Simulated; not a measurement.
# BP: a single-point run

The task is a single-point run on BP. The structure is shown as the input types it. The cell is built on a prototype (rocksalt) and needn't be the phase found in nature.

Method: density functional or hybrid calculation with the settings of its input, plane waves (as first typed).

## 1. The starting structure

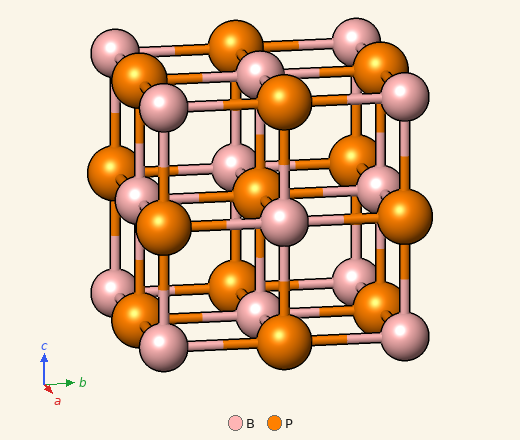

The starting structure, seen slightly off an axis (boron pink, phosphorus orange). Atoms on the faces are drawn again on the opposite ones. The cell drawn here is the conventional one, which holds 4 of the cells typed in the input.

As a file:

```
B P
1.0
     0.00000    2.15542    2.15542
     2.15542    0.00000    2.15542
     2.15542    2.15542    0.00000
B P
1 1
Direct
  0.00000 0.00000 0.00000
  0.50000 0.50000 0.50000
```

## 2. The calculation

Contents of input.yaml:

```yaml
crystal:
  lattice:
    - [0.0, 2.1554244777, 2.1554244777]
    - [2.1554244777, 0.0, 2.1554244777]
    - [2.1554244777, 2.1554244777, 0.0]
  atoms:
    - { symbol: B, position: [0.0, 0.0, 0.0] }
    - { symbol: P, position: [0.5, 0.5, 0.5] }
kpoints:
  mp_grid: { grid: [8, 8, 8] }
hamiltonian:
  xc: pbesol
scf:
  occupations: { method: fermi_dirac, width: 0.02 }
  n_extra_bands: 4
  mixing: { beta: 5.0 }
  max_iter: 55
output:
  forces: true
  stress: true
  eigenvalues: true
```

Run with:

```console
$ dft run input.yaml --threads 4 --pin off --max-ram 3686MiB --backend cpu --events-out ev --progress --plain --runs-dir out
```

Q: Will this input give a usable result? If not, why, and what should change?

Nothing was computed: the input was turned down at the start. Its message: «invalid value for `scf.mixing.beta`: must be finite and in (0, 1]; got 5»

The suspect setting: scf.mixing.beta is 5.0. The program checks this value's range before starting, and it fails the check.

The cure: delete scf.mixing.beta (the default then holds).

The run behind this (2 atoms in its input) lasted 0.01 s of wall time on 4 threads (processor not recorded). The program was a development build.
